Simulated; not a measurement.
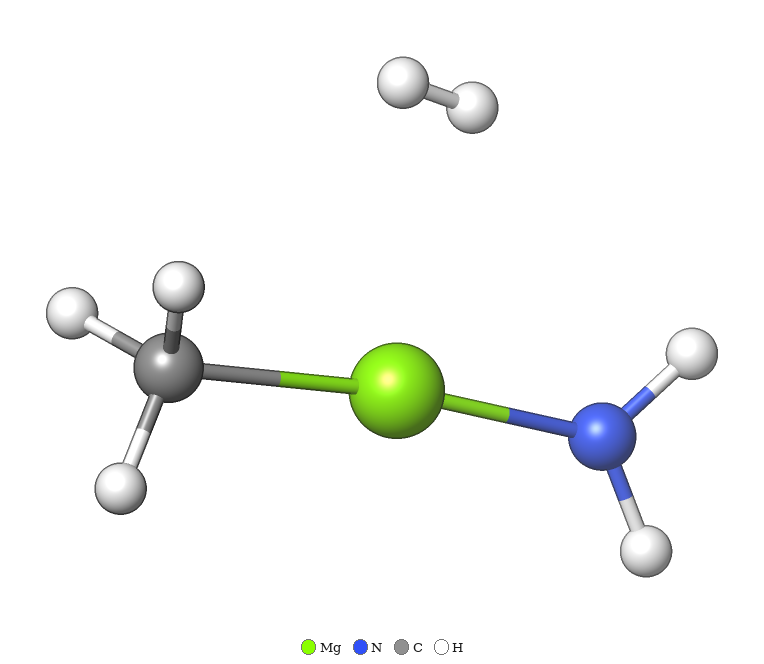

Ball-and-stick drawing of a structure.

Computed geometry: PBE0-D4/def2-TZVP optimisation.

Identify the structure.

It has 10 atoms: 1 carbon, 7 hydrogen, 1 magnesium and 1 nitrogen (CH7MgN). Judged by distances it falls into 2 fragments: CH5MgN, H2. Coordination: 1 Mg linear; 1 N trigonal planar; 1 C tetrahedral.

Run time: the PBE0-D4/def2-TZVP run behind this (10 atoms in its input) took 2.2 min of wall time on 2 threads of Intel Xeon Platinum 8375C. The host was shared, and the program was a development build.
